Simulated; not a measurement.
# Li(110) / 4.5 Å vacuum / Li(110): how long must the leads be?

How does the current of Li(110) / 4.5 Å vacuum / Li(110) move with the leads' length?

Method: plane-wave DFT, PBE, PAW files; density and current solved under bias between two reservoirs (Landauer), atoms on ideal sites.

**1. Set-up**

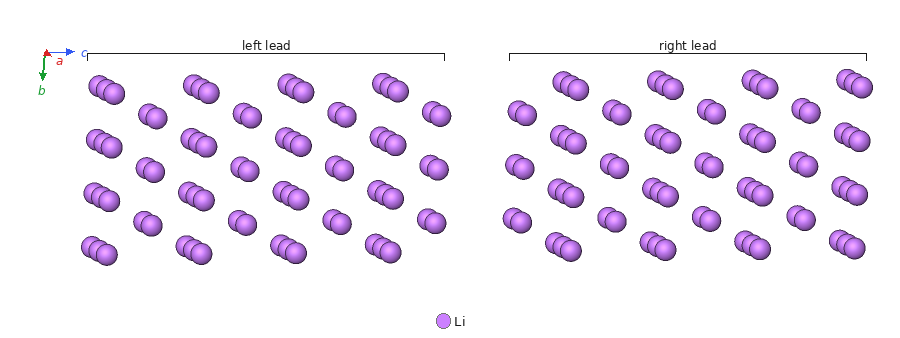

The starting structure, seen from the side, with the c axis across the page (lithium purple). 2×3×1 cells are drawn. Some periodic images of atoms are drawn too.

The cell holds 16 atoms: 16 Li. Its edges and angles: a = 3.040 Å, b = 3.040 Å, c = 53.247 Å, α = 90.0°, β = 90.0°, γ = 109.5°. It derives from Li. Regions: left lead, 8 atoms (8 Li); right lead, 8 atoms (8 Li). Vacuum lies along c.

**2. Leads of 17.4 Å**

The density is solved on a 7×7 mesh with one point along the slab's normal, since vacuum closes the cell; the transmission takes a finer 14×14 mesh, because tunnelling weighs small parts of the zone. The current is taken at 300 K, and the energy step of 0.036 eV resolves that Fermi function; the density is filled with the wider smearing of 0.1 eV, which the coarser mesh needs. The outer part of each lead acts as a reservoir. Here each lead spans 17.4 Å between its outer planes; longer leads screen the junction better and cost more bands and plane waves.

input.yaml reads:

```yaml
crystal:
  lattice:
    - [1.755, -2.481944802, 0.0]
    - [1.755, 2.481944802, 0.0]
    - [0.0, 0.0, 53.2472272275]
  atoms:
    - { symbol: Li, position: [0.0, 0.0, 0.1314622444] }
    - { symbol: Li, position: [0.5, 0.5, 0.1780739636] }
    - { symbol: Li, position: [0.0, 0.0, 0.2246856827] }
    - { symbol: Li, position: [0.5, 0.5, 0.2712974019] }
    - { symbol: Li, position: [0.0, 0.0, 0.3179091211] }
    - { symbol: Li, position: [0.5, 0.5, 0.3645208402] }
    - { symbol: Li, position: [0.0, 0.0, 0.4111325594] }
    - { symbol: Li, position: [0.5, 0.5, 0.4577442786] }
    - { symbol: Li, position: [0.5, 0.5, 0.5422557214] }
    - { symbol: Li, position: [0.0, 0.0, 0.5888674406] }
    - { symbol: Li, position: [0.5, 0.5, 0.6354791598] }
    - { symbol: Li, position: [0.0, 0.0, 0.6820908789] }
    - { symbol: Li, position: [0.5, 0.5, 0.7287025981] }
    - { symbol: Li, position: [0.0, 0.0, 0.7753143173] }
    - { symbol: Li, position: [0.5, 0.5, 0.8219260364] }
    - { symbol: Li, position: [0.0, 0.0, 0.8685377556] }
kpoints:
  mp_grid: { grid: [7, 7, 1] }
hamiltonian:
  xc: pbe
scf:
  occupations: { method: fermi_dirac, width: 0.1 }
  max_iter: 80
output:
  current_voltage:
    leads: [[3, 5], [11, 13]]
    bias: [0.5]
    kmesh: [14, 14]
    de: 0.036
    electrode_ends: [7, 8]
  write_potential: true
  write_density: true
  volumetric_format: npy
```

The run is started by

```bash
$ dft run input.yaml --threads 8 --pin off --max-ram 14336MiB --backend cpu --events-out ev --progress --plain --runs-dir out
```

Numbers of over 12 decimals in the logs are rounded to 6 here.

Output:

```text
Engine: dft, aarch64-unknown-linux-gnu
Pseudopotentials: kind: paw
Pseudopotential: Li, paw, valence charge 3, recommended cutoff 420 eV (normal), Li.paw
Functional definition: PBE
  parameter kappa = 0.804
  parameter beta = 0.066725
  exchange = pbe_x(kappa = kappa, mu = beta*pi^2/3)
  correlation = pbe_c(beta = beta)
Crystal: 16 atoms, lattice volume = 463.870 Å³
Basis set: ecut = 420 eV, 8985 PW (Γ)
Bands: 40, of which v1, the nominal top of the filled ones, is band 24 counted from 1 (23 counted from 0)
Symmetry: 8 space group operations
Space group: Cmmm (ITA 65), of the structure as read, at distance tolerance 7.7e-5 Å
k-points: 16 of 49
Non-local potential: Li, projectors of the file, l = 0: 3, l = 1: 2, l = 2: 1
PAW form: soft (Blöchl's): semilocal exchange-correlation on the pseudo side does not see the compensation charge
PAW one-centre angular grid: Li, 110 points (default); XC on 64 Gauss nodes
Initial density: superposition of atomic densities (neutral atoms: chi_scale 0, normalization atom), corrected by the library's trained network
Initial wavefunctions: pseudopotential atomic-orbital guess
Functional: x = pbe(κ = 0.804, μ = 0.219515), c = pbe(β = 0.066725)
SCF iter   1: F=—  HF=-3274.213326 eV  |F-HF|=—  |Δ(HF+E_count)|=         —  Δρ=8.73e-4  dr2=6.59e-1  ethr=1.77e-3  ⟨swp⟩=11.9  Hψ=4223  notcnv=0  defer=7
preconditioner: auto → LDOS  [metal: Δε(μ)=0.007 eV  Ē_g=3.638 eV  σ=0.100 eV  W_gap=0.02  n_scr=30 (ndim 8)  ℏωp=6.9 eV  f_vac=0.182  D(μ)=7.38/eV (n_scr^D=28)  β→1.0]
SCF iter   2: F=—  HF=-3274.208120 eV  |F-HF|=—  |Δ(HF+E_count)|=   5.21e-3  Δρ=3.71e-4  dr2=7.41e-3  ethr=1.37e-3  ⟨swp⟩=1.4  Hψ=790  notcnv=0  defer=10
SCF iter   3: F=—  HF=-3274.208289 eV  |F-HF|=—  |Δ(HF+E_count)|=   1.69e-4  Δρ=1.10e-4  dr2=2.94e-4  ethr=1.54e-5  ⟨swp⟩=1.6  Hψ=635  notcnv=0  defer=10
SCF iter   4: F=—  HF=-3274.208338 eV  |F-HF|=—  |Δ(HF+E_count)|=   4.89e-5  Δρ=3.08e-5  dr2=1.61e-5  ethr=6.12e-7  ⟨swp⟩=1.6  Hψ=666  notcnv=0  defer=10
SCF iter   5: F=—  HF=-3274.208324 eV  |F-HF|=—  |Δ(HF+E_count)|=   1.36e-5  Δρ=9.36e-6  dr2=1.86e-6  ethr=3.36e-8  ⟨swp⟩=1.9  Hψ=727  notcnv=0  defer=10
SCF iter   6: F=-3274.208324 eV  HF=-3274.208324 eV  |F-HF|=7.59e-9  |Δ(HF+E_count)|=   1.96e-7  Δρ=1.03e-6  dr2=3.50e-8  ethr=2.08e-10  ⟨swp⟩=10.9  Hψ=2470  notcnv=0
SCF 1 converged in 6 iterations: F = -3274.208324 eV  dr2 = 3.50e-8
  greatest PAW one-centre occupation: 1.000 electrons in one spin orbital (limit 2), on the Li atom at site 15 (counted from 0), in its partial waves of l = 0
bias +0 V, iteration  1: dr2 1.07e-3 eV, mean Fermi level -0.1352 eV
bias +0 V, iteration  2: dr2 2.33e-5 eV, mean Fermi level -0.1339 eV
bias +0 V, iteration  3: dr2 2.31e-6 eV, mean Fermi level -0.1337 eV
bias +0 V, iteration  4: dr2 1.11e-7 eV, mean Fermi level -0.1335 eV
bias +0 V, iteration  5: dr2 3.50e-9 eV, mean Fermi level -0.1335 eV
bias +0.5 V, iteration  1: dr2 3.73e1 eV, mean Fermi level -0.1393 eV
bias +0.5 V, iteration  2: dr2 1.24e-2 eV, mean Fermi level -0.1401 eV
bias +0.5 V, iteration  3: dr2 1.04e-3 eV, mean Fermi level -0.1362 eV
bias +0.5 V, iteration  4: dr2 1.23e-4 eV, mean Fermi level -0.1364 eV
bias +0.5 V, iteration  5: dr2 5.82e-6 eV, mean Fermi level -0.1363 eV
bias +0.5 V, iteration  6: dr2 1.66e-7 eV, mean Fermi level -0.1363 eV
bias +0.5 V, iteration  7: dr2 5.95e-9 eV, mean Fermi level -0.1363 eV
transmission: 162 of 1539 steps passed
transmission: 311 of 1539 steps passed
[...]
transmission: 1539 of 1539 steps passed
WARN: The output density's exchange-correlation potential varies sharply where the density is thin. Do not read a vacuum level from v_tot or v_xc, or from such a field of the output density. On a cell that repeats whose density bears no net charge and no dipole along the vacuum's axis use v_es (v_loc + v_h of the components); under efield.dipole_correction with no amplitude use v_es + v_field, which holds any externa [...]
SCF converged after 6 iterations
Free energy (F): -3274.208324 eV
Harris-Foulkes:  -3274.208324 eV  (|F-HF|=7.59e-9)
Internal energy: -3273.963262 eV  (E = F + TS)
E sigma→0 (E₀):  -3274.085793 eV
Entropy (-TS):   -0.245062 eV (-15.316 meV/atom)
Fermi energy:    -0.135651 eV
--- Per-component energies (eV) ---
  E_band       = -1522.535825
  E_kinetic    = 334.349015
  E_local      = -10754.729129  (includes V_loc(G=0)·N_el)
  E_nonlocal   = -532.451050
  E_hartree    = 4917.978563
  E_xc         = -158.197208
  E_vxc        = -203.546917  (∫ρ·V_xc dr)
  E_paw        = -335.989393  (= ΣΔE_a)
  E_vpaw       = -202.106922  (= ΣTr[D̂ρ^β])
  E_aug_tail   = 0.000197  (compensation charges beyond the density's cutoff)
  E_ewald      = 3255.075743
  E_smearing   = -0.245062  (= −TS)
  E_closure    = 0.000000  (closes the sum)
  Σ components = -3274.208324   (vs F -3274.208324, Δ=0.00e0)
--- Band table (eV; the first three rows and the last of 16) ---
  k-point 0: bands = [... 20 lower, -3.1276, -3.0881, -2.7182, -2.6477, -2.2027, -2.0853, -1.5899, -1.3978, ... 12 higher]
  k-point 1: bands = [... 20 lower, -2.8424, -2.8040, -2.4313, -2.3628, -1.9119, -1.7979, -1.2910, -1.1045, ... 12 higher]
  k-point 2: bands = [... 20 lower, -1.9955, -1.9604, -1.5882, -1.5261, -1.0704, -0.9684, -0.4436, -0.2793, ... 12 higher]
  k-point 15: bands = [... 20 lower, 0.1714, 0.2028, 0.6395, 0.6926, 1.2353, 1.3179, 1.9547, 2.0794, ... 12 higher]
--- Current–voltage curve ---
  leads      : [3, 5] from 7.00 to 24.37 and [11, 13] from 28.87 to 46.25 Å, reservoirs outside 18.06 and 35.19
  electrodes : end at 24.37 and 28.87 Å
  density    : 74 bands, filled at a thermal energy of 1.000e-1 eV; current at 300 K
  bias (V)   current (A)   every other point   every other energy   edges, levels   drop (V)   electrons moved   misfit (meV)   iterations
        +0      0.0000e0            0.0000e0             0.0000e0        0.0000e0     +0.000            0.00e0          525.3   5
      +0.5     1.2587e-5           1.2673e-5            1.2587e-5      6.9300e-10     +0.377           6.11e-3          557.0   7
  At 0 V the conductance is 2.6333e-5 S, 3.0228e14 S/m².
```

It took 61 s on 8 threads of Arm Neoverse V2, shared host; peak memory 2.1 GiB; 6.3 min of CPU time.

The column dr2 measures how far the density is from self-consistency, as an energy; F and HF (Harris–Foulkes) agree once it is small.

The run finished; it serves as a test, and its numbers are not taken as the result.

**3. Leads of 22.3 Å**

System of this step: Li(110) / 4.5 Å vacuum / Li(110). The cell holds 20 atoms: 20 Li. Cell: a = 3.040 Å, b = 3.040 Å, c = 63.175 Å, α = 90.0°, β = 90.0°, γ = 109.5°. It derives from Li. Regions: left lead, 10 atoms (10 Li); right lead, 10 atoms (10 Li). Vacuum lies along c.

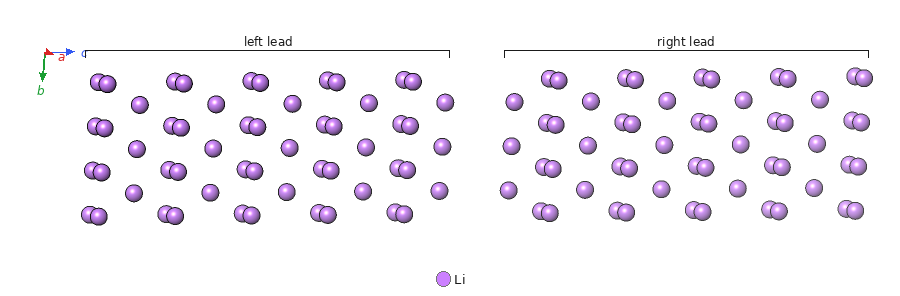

The cell of this step (lithium purple). 1×3×1 cells are drawn. Some periodic images of atoms are drawn too.

input.yaml reads:

```yaml
crystal:
  lattice:
    - [1.755, -2.481944802, 0.0]
    - [1.755, 2.481944802, 0.0]
    - [0.0, 0.0, 63.1750064354]
  atoms:
    - { symbol: Li, position: [0.0, 0.0, 0.1108033128] }
    - { symbol: Li, position: [0.5, 0.5, 0.150090128] }
    - { symbol: Li, position: [0.0, 0.0, 0.1893769432] }
    - { symbol: Li, position: [0.5, 0.5, 0.2286637584] }
    - { symbol: Li, position: [0.0, 0.0, 0.2679505735] }
    - { symbol: Li, position: [0.5, 0.5, 0.3072373887] }
    - { symbol: Li, position: [0.0, 0.0, 0.3465242039] }
    - { symbol: Li, position: [0.5, 0.5, 0.3858110191] }
    - { symbol: Li, position: [0.0, 0.0, 0.4250978343] }
    - { symbol: Li, position: [0.5, 0.5, 0.4643846495] }
    - { symbol: Li, position: [0.5, 0.5, 0.5356153505] }
    - { symbol: Li, position: [0.0, 0.0, 0.5749021657] }
    - { symbol: Li, position: [0.5, 0.5, 0.6141889809] }
    - { symbol: Li, position: [0.0, 0.0, 0.6534757961] }
    - { symbol: Li, position: [0.5, 0.5, 0.6927626113] }
    - { symbol: Li, position: [0.0, 0.0, 0.7320494265] }
    - { symbol: Li, position: [0.5, 0.5, 0.7713362416] }
    - { symbol: Li, position: [0.0, 0.0, 0.8106230568] }
    - { symbol: Li, position: [0.5, 0.5, 0.849909872] }
    - { symbol: Li, position: [0.0, 0.0, 0.8891966872] }
kpoints:
  mp_grid: { grid: [7, 7, 1] }
hamiltonian:
  xc: pbe
scf:
  occupations: { method: fermi_dirac, width: 0.1 }
  max_iter: 80
output:
  current_voltage:
    leads: [[4, 6], [14, 16]]
    bias: [0.5]
    kmesh: [14, 14]
    de: 0.036
    electrode_ends: [9, 10]
  write_potential: true
  write_density: true
  volumetric_format: npy
```

Output:

```text
[...]
Crystal: 20 atoms, lattice volume = 550.357 Å³
Basis set: ecut = 420 eV, 10659 PW (Γ)
Bands: 50, of which v1, the nominal top of the filled ones, is band 30 counted from 1 (29 counted from 0)
Symmetry: 8 space group operations
[...]
k-points: 16 of 49
[...]
SCF iter   1: F=—  HF=-4092.984325 eV  |F-HF|=—  |Δ(HF+E_count)|=         —  Δρ=8.70e-4  dr2=9.54e-1  ethr=1.77e-3  ⟨swp⟩=13.4  Hψ=5225  notcnv=0  defer=15
[...]
SCF iter   6: F=-4092.978100 eV  HF=-4092.978100 eV  |F-HF|=2.77e-9  |Δ(HF+E_count)|=   4.82e-8  Δρ=1.22e-6  dr2=3.27e-8  ethr=1.67e-10  ⟨swp⟩=18.3  Hψ=3279  notcnv=0
SCF 1 converged in 6 iterations: F = -4092.978100 eV  dr2 = 3.27e-8
[...]
bias +0 V, iteration  1: dr2 1.05e-2 eV, mean Fermi level 0.0207 eV
bias +0 V, iteration  2: dr2 1.87e-5 eV, mean Fermi level 0.0229 eV
bias +0 V, iteration  3: dr2 1.26e-6 eV, mean Fermi level 0.0233 eV
bias +0 V, iteration  4: dr2 1.47e-7 eV, mean Fermi level 0.0235 eV
bias +0 V, iteration  5: dr2 1.26e-8 eV, mean Fermi level 0.0236 eV
bias +0.5 V, iteration  1: dr2 6.77e1 eV, mean Fermi level 0.0096 eV
bias +0.5 V, iteration  2: dr2 4.46e-1 eV, mean Fermi level 0.0148 eV
bias +0.5 V, iteration  3: dr2 3.04e-3 eV, mean Fermi level 0.0213 eV
bias +0.5 V, iteration  4: dr2 1.95e-5 eV, mean Fermi level 0.0207 eV
bias +0.5 V, iteration  5: dr2 2.65e-6 eV, mean Fermi level 0.0211 eV
bias +0.5 V, iteration  6: dr2 6.80e-7 eV, mean Fermi level 0.0211 eV
bias +0.5 V, iteration  7: dr2 3.60e-8 eV, mean Fermi level 0.0212 eV
transmission: 200 of 1938 steps passed
transmission: 388 of 1938 steps passed
[...]
transmission: 1938 of 1938 steps passed
[...]
SCF converged after 6 iterations
Free energy (F): -4092.978100 eV
[...]
Internal energy: -4092.657008 eV  (E = F + TS)
E sigma→0 (E₀):  -4092.817554 eV
Entropy (-TS):   -0.321092 eV (-16.055 meV/atom)
Fermi energy:    0.024369 eV
[...]
--- Band table (eV; the first three rows and the last of 16) ---
  k-point 0: bands = [... 26 lower, -2.8725, -2.8349, -2.5226, -2.4630, -2.1015, -2.0115, -1.6118, -1.4774, ... 16 higher]
  k-point 1: bands = [... 26 lower, -2.5872, -2.5506, -2.2358, -2.1779, -1.8117, -1.7243, -1.3166, -1.1861, ... 16 higher]
  k-point 2: bands = [... 26 lower, -1.7421, -1.7087, -1.3941, -1.3417, -0.9720, -0.8937, -0.4748, -0.3594, ... 16 higher]
  k-point 15: bands = [... 26 lower, 0.4433, 0.4731, 0.8447, 0.8896, 1.3308, 1.3950, 1.9008, 1.9906, ... 16 higher]
--- Current–voltage curve ---
[...]
electrodes : end at 29.34 and 33.84 Å
  density    : 86 bands, filled at a thermal energy of 1.000e-1 eV; current at 300 K
[...]
At 0 V the conductance is 2.6213e-5 S, 3.0090e14 S/m².
```

Run time: 75 s. Hardware: 8 threads; peak memory 2.8 GiB.

This step gave:

* free energy: -4092.9781 eV
* energy at zero smearing: -4092.8176 eV
* Fermi energy: 0.02437 eV
* conductance at 0 V: 3.01e14 S/m²
* conductance at 0 V per cell: 0.3383 G₀
* current at 0.5 V: 1.26e-5 A
* voltage drop at 0.5 V: 0.3622 V
* cell area: 8.712 Å²
* I/V at the lowest positive bias, per cell: 0.3250 G₀

Cell area 8.712 Å². Current through one cell, I against bias:

| bias (V) | current through one cell, I (μA) |
| --- | --- |
| 0.000 | 0 |
| 0.500 | 12.6 |

Curves for up to five of the biases; the window between the two Fermi levels is ±V/2. Transmission per spin, zone mean against energy, zero at the mean Fermi level; read off at these points:

| energy (eV) | 0 V | 0.5 V |
| --- | --- | --- |
| -0.540 | - | 0.235 |
| -0.432 | - | 0.250 |
| -0.288 | 0.285 | 0.281 |
| -0.180 | 0.308 | 0.302 |
| -0.072 | 0.327 | 0.320 |
| 0.000 | 0.339 | 0.333 |
| 0.072 | 0.348 | 0.342 |
| 0.180 | 0.367 | 0.341 |
| 0.288 | 0.369 | 0.347 |
| 0.432 | - | 0.350 |
| 0.540 | - | 0.343 |

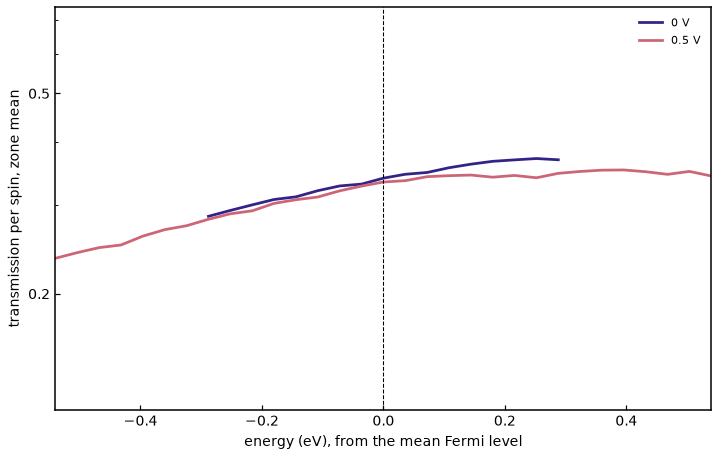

Transmission per spin, zone mean against energy.

The open channels of the leads at 0 V, zone mean by energy, zero at the Fermi level:

| energy (eV) | channels left | channels right |
| --- | --- | --- |
| -0.288 | 0.770 | 0.770 |
| -0.252 | 0.801 | 0.801 |
| -0.216 | 0.821 | 0.821 |
| -0.180 | 0.821 | 0.821 |
| -0.144 | 0.801 | 0.801 |
| -0.108 | 0.821 | 0.821 |
| -0.072 | 0.821 | 0.821 |
| -0.036 | 0.842 | 0.842 |
| 0.000 | 0.883 | 0.883 |
| 0.036 | 0.883 | 0.883 |
| 0.072 | 0.862 | 0.862 |
| 0.108 | 0.883 | 0.883 |
| 0.144 | 0.883 | 0.883 |
| 0.180 | 0.903 | 0.903 |
| 0.216 | 0.903 | 0.903 |
| 0.252 | 0.903 | 0.903 |
| 0.288 | 0.883 | 0.883 |

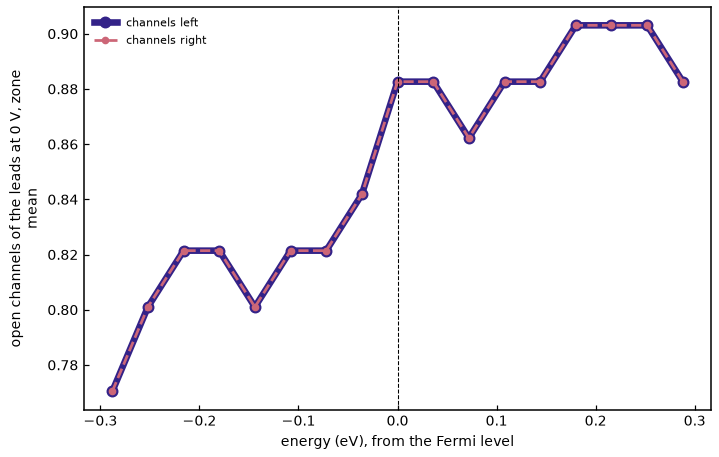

Open channels of the leads at 0 V, zone mean against energy.

The Hartree potential energy less that at 0 V, planar mean, 0.5 V by z:

| z (Å) | Hartree potential energy less that at 0 V, planar mean, 0.5 V (eV) |
| --- | --- |
| 5 | 0.236 |
| 10 | 0.243 |
| 15 | 0.203 |
| 20 | 0.188 |
| 25 | 0.194 |
| 30 | 0.179 |
| 35 | -0.172 |
| 40 | -0.175 |
| 45 | -0.180 |
| 50 | -0.229 |
| 55 | -0.249 |
| 60 | -0.160 |

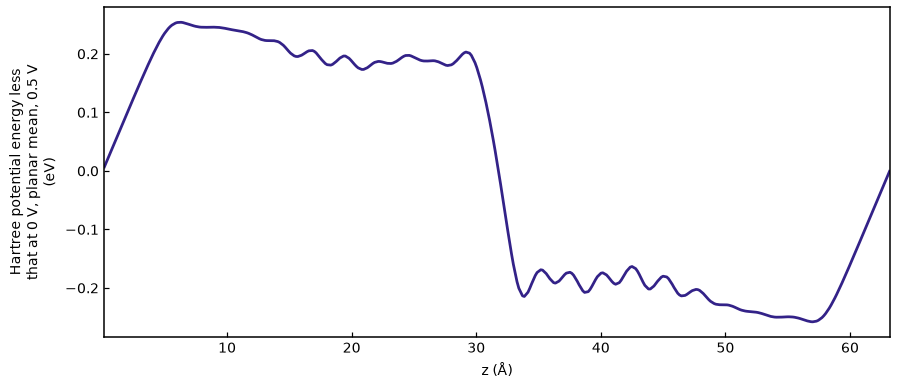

Hartree potential energy less that at 0 V, planar mean, 0.5 V against z.

The biased cycles converged, and the potential of a lead differs from one period to the next by at most 30 meV, within some hundredths of an eV as wanted.

(Part 1 of 2 ends here.)

[Logs are printed without paths, hosts, clocks, repeated set-up lines and the standing remarks that a program may print on its own settings, such as how far it seeks lower states.]

[Hosts, paths, dates, database ids (printed as entryN), source tags and the programs' standing remarks are cut or masked in the printed files.]
